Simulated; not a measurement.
# S on Fe(110): the work function

The potential energy of an electron, averaged over planes parallel to the surface, for a clean slab of Fe(110) and one with S on its upper face (RPBE). Zero is each slab's Fermi level.

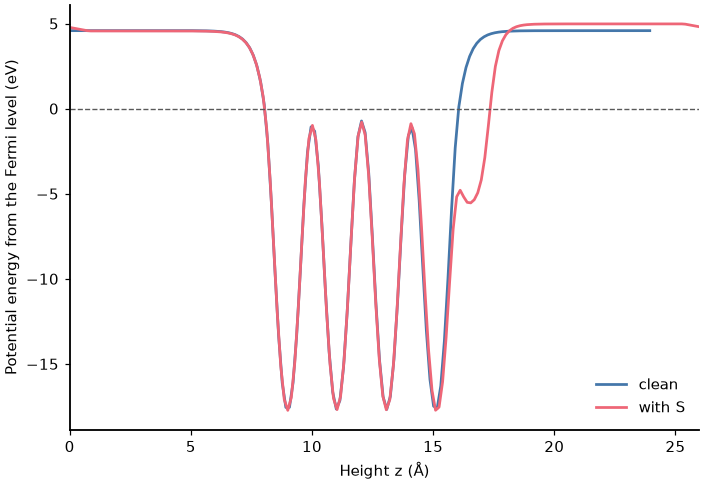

There is one S atom to 11.6 Å² of surface. S raises the work function of the covered face from 4.58 to 4.98 eV; the bare lower face of the same slab stays at 4.57 eV. A rise means that the layer carries a dipole with its negative end outwards, of 0.03 e Å for each adsorbate. The slopes at the cell's edges are the counter-step of the dipole correction.

Unless a measurement is named, the values are calculated.

What the underlying runs cost (RPBE, spin-polarised, cutoff 420 eV), all on 4 threads of Arm Neoverse V1, shared host:

| run | formula | atoms | k-mesh | wall time |
| --- | --- | --- | --- | --- |
| relaxation of atoms | Fe | 4 | 13×13×1 | 68 s |
| relaxation of atoms and DOS | Fe8S | 18 | 7×7×1 | 19 min |
